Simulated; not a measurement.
# The pair ClH···CH₂F₂: a pair, distance and slip, part 2 of 2

Aim: map the energy of the pair ClH···CH₂F₂ over two coordinates, and find its wells, ridges and stiffness.

RKS B3LYP-D4/def2-SVPD. Earlier steps stand in the parts before.

**9. The map**

121 points were computed. Energies in cm⁻¹, from the two partners far apart, frozen as in the relaxed pair, each in its own basis (no counterpoise correction):

```
sideways slip of Cl1, H2 (Å) ↓, separation of F3 and Cl1 along their line in the relaxed pair (Å) →  2.741  2.821  2.951  3.112  3.296  3.499  3.719  3.955  4.205  4.467  4.741
                                                                                                1.5   −482   −547   −609   −633   −613   −558   −484   −406   −333   −272   −221
                                                                                                1.2   −403   −543   −684   −753   −746   −683   −588   −485   −391   −311   −247
                                                                                                0.9   −191   −455   −724   −870   −887   −814   −695   −565   −446   −347   −269
                                                                                                0.6    127   −303   −738   −979  −1026   −942   −794   −635   −492   −376   −285
                                                                                                0.3    437   −160   −753  −1075  −1142  −1045   −870   −684   −522   −391   −291
                                                                                                0.0    660    −52   −748  −1118  −1196  −1089   −899   −698   −525   −388   −285
                                                                                               −0.3    927    157   −602  −1017  −1123  −1037   −859   −666   −498   −364   −264
                                                                                               −0.6   1503    678   −172   −686   −881   −866   −741   −583   −438   −320   −230
                                                                                               −0.9   2537   1588    556   −143   −494   −597   −558   −460   −353   −259   −186
                                                                                               −1.2   3875   2728   1430    488    −51   −289   −347   −318   −255   −190   −136
                                                                                               −1.5   5138   3788   2227   1057    348     −9   −151   −180   −158   −120    −85
```

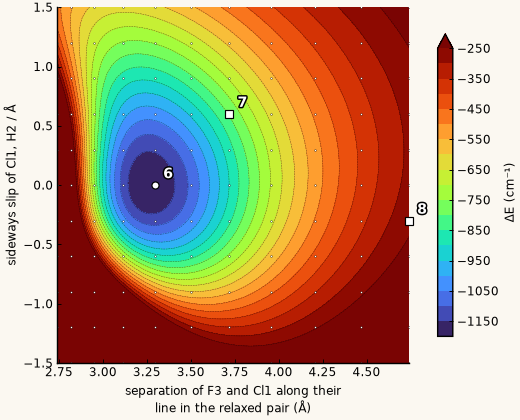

The map; numbers mark the steps of this session that print a point's run. In the figure: filled contours, dots at the grid points, one colour for all values above the top of the scale. Between grid points the surface is interpolated.

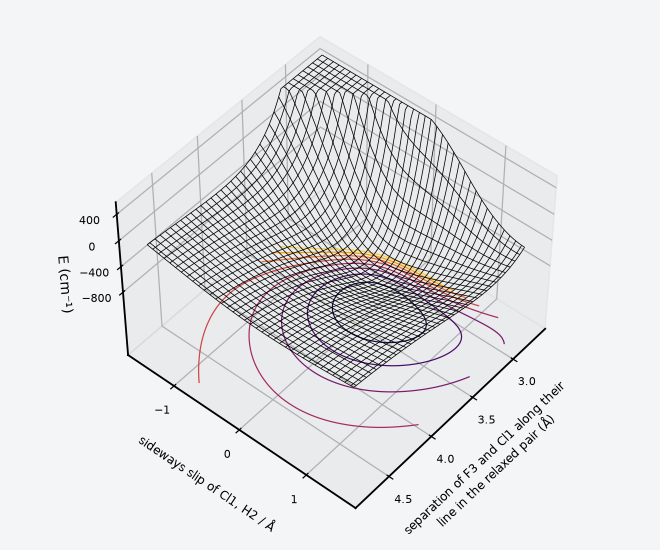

The same map in relief. The picture shows a relief with its contours projected below, the highest walls cut off.

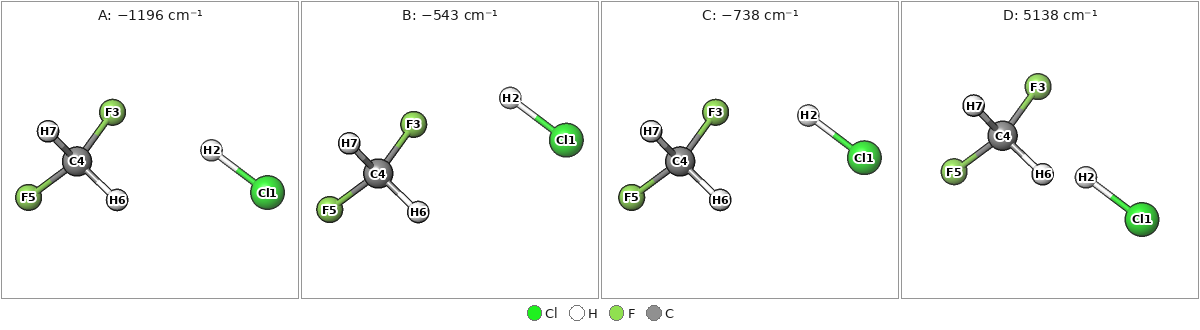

Structures on the grid, at one scale: A at (3.296 Å, 0.0 Å); B at (2.821 Å, 1.2 Å); C at (2.951 Å, 0.6 Å); D at (2.741 Å, −1.5 Å).

On the same grid, dipole moment (D):

```
sideways slip of Cl1, H2 (Å) ↓, separation of F3 and Cl1 along their line in the relaxed pair (Å) →  2.741  2.821  2.951  3.112  3.296  3.499  3.719  3.955  4.205  4.467  4.741
                                                                                                1.5   2.30   2.29   2.27   2.25   2.23   2.21   2.20   2.18   2.17   2.16   2.15
                                                                                                1.2   2.37   2.35   2.32   2.29   2.26   2.23   2.21   2.19   2.18   2.17   2.16
                                                                                                0.9   2.48   2.44   2.39   2.34   2.29   2.26   2.23   2.20   2.18   2.17   2.16
                                                                                                0.6   2.63   2.56   2.48   2.40   2.33   2.28   2.24   2.21   2.19   2.17   2.16
                                                                                                0.3   2.80   2.70   2.57   2.46   2.36   2.29   2.24   2.21   2.19   2.17   2.16
                                                                                                0.0   2.92   2.80   2.63   2.49   2.38   2.30   2.24   2.21   2.18   2.17   2.15
                                                                                               −0.3   2.92   2.79   2.62   2.47   2.36   2.28   2.23   2.20   2.17   2.16   2.15
                                                                                               −0.6   2.78   2.67   2.53   2.41   2.32   2.25   2.21   2.18   2.16   2.15   2.14
                                                                                               −0.9   2.57   2.50   2.41   2.32   2.26   2.21   2.18   2.16   2.15   2.14   2.14
                                                                                               −1.2   2.42   2.38   2.32   2.26   2.21   2.18   2.16   2.15   2.14   2.13   2.13
                                                                                               −1.5   2.39   2.35   2.29   2.24   2.19   2.16   2.14   2.13   2.13   2.12   2.12
```

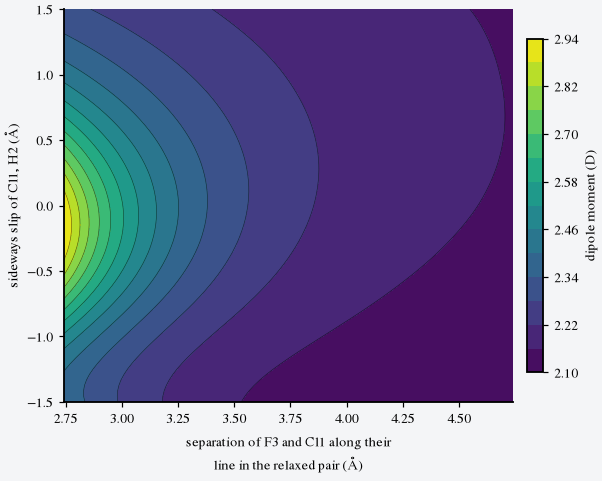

The dipole moment over the grid. Drawn: filled contours. Between grid points the surface is interpolated.

On the same grid, largest force on an atom (eV/Å):

| sideways slip of Cl1, H2 (Å) ↓, separation of F3 and Cl1 along their line in the relaxed pair (Å) → | 2.741 | 2.821 | 2.951 | 3.112 | 3.296 | 3.499 | 3.719 | 3.955 | 4.205 | 4.467 | 4.741 |
| --- | --- | --- | --- | --- | --- | --- | --- | --- | --- | --- | --- |
| 1.5 | 0.32 | 0.33 | 0.33 | 0.34 | 0.35 | 0.36 | 0.37 | 0.39 | 0.40 | 0.41 | 0.43 |
| 1.2 | 0.40 | 0.32 | 0.26 | 0.28 | 0.30 | 0.32 | 0.34 | 0.36 | 0.38 | 0.40 | 0.42 |
| 0.9 | 0.59 | 0.45 | 0.28 | 0.20 | 0.24 | 0.28 | 0.31 | 0.34 | 0.36 | 0.39 | 0.41 |
| 0.6 | 0.87 | 0.64 | 0.37 | 0.17 | 0.17 | 0.22 | 0.27 | 0.31 | 0.35 | 0.38 | 0.40 |
| 0.3 | 1.14 | 0.81 | 0.44 | 0.18 | 0.10 | 0.17 | 0.24 | 0.29 | 0.33 | 0.37 | 0.40 |
| 0.0 | 1.25 | 0.86 | 0.44 | 0.15 | 0.02 | 0.13 | 0.21 | 0.28 | 0.33 | 0.37 | 0.40 |
| −0.3 | 1.09 | 0.74 | 0.42 | 0.21 | 0.09 | 0.15 | 0.21 | 0.28 | 0.33 | 0.37 | 0.40 |
| −0.6 | 1.09 | 0.85 | 0.56 | 0.31 | 0.19 | 0.19 | 0.24 | 0.30 | 0.35 | 0.39 | 0.41 |
| −0.9 | 1.27 | 0.99 | 0.66 | 0.44 | 0.30 | 0.24 | 0.29 | 0.34 | 0.38 | 0.41 | 0.43 |
| −1.2 | 1.48 | 1.21 | 0.86 | 0.58 | 0.39 | 0.35 | 0.38 | 0.40 | 0.42 | 0.44 | 0.45 |
| −1.5 | 1.66 | 1.36 | 0.99 | 0.67 | 0.51 | 0.47 | 0.47 | 0.47 | 0.47 | 0.47 | 0.48 |

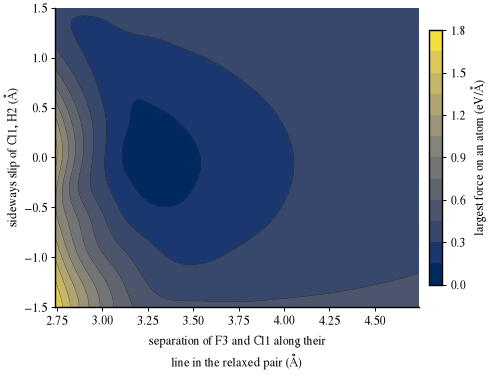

The largest force on an atom over the grid. In the figure: filled contours. Between grid points the surface is interpolated.

**10. Outcome**

What follows sums up all 2 parts.

| quantity | value |
| --- | --- |
| lowest point | (3.296 Å, 0.0 Å), −1196 cm⁻¹ |
| highest computed point | (2.741 Å, −1.5 Å), 6334 cm⁻¹ above the lowest |
| dipole moment (D) | 2.12 at (4.741 Å, −1.5 Å) to 2.92 at (2.741 Å, −0.3 Å); 2.38 at the lowest point |
| largest force on an atom (eV/Å) | 0.02 at (3.296 Å, 0.0 Å) to 1.66 at (2.741 Å, −1.5 Å); 0.02 at the lowest point |
| time for the whole task | 11 min on 1 thread, shared host |

What this shows: The lowest computed point is at (3.296 Å, 0.0 Å), −1196 cm⁻¹ from the two partners far apart, frozen as in the relaxed pair, each in its own basis (no counterpoise correction). The grid shows no other well, apart from its symmetry copies. The highest computed point, (2.741 Å, −1.5 Å), lies 6334 cm⁻¹ above the lowest. Round the minimum the two coordinates are nearly uncoupled. No counterpoise correction was made, so wells between separate parts tend to come out somewhat too deep.

Hardware for the timed run behind this: one thread of Arm Neoverse V1. The machine was shared with other jobs. The program was a development build.
